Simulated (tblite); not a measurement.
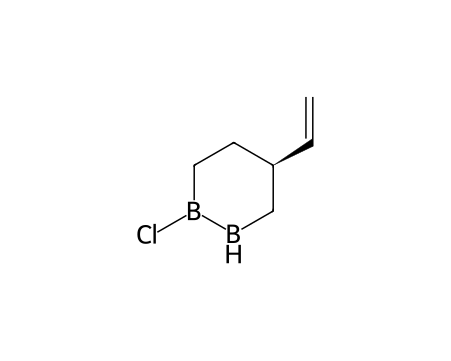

Figure made from data computed with tblite.

A structural formula.

Question: Give its SMILES.

Answer: C=C[C@H]1CBB(Cl)CC1

Question: Give the formula, hydrogens included.

Answer: C6H11B2Cl.

Question: An optimisation with GFN2-xTB gave a structure of which point group?

Answer: C1.

Timing: the GFN2-xTB harmonic vibrations run behind this (20 atoms in its input) needed 1.4 s of wall time on one thread of Arm Neoverse N1, with a peak memory of 0.18 GiB. The host was shared with other jobs, which can slow a run.
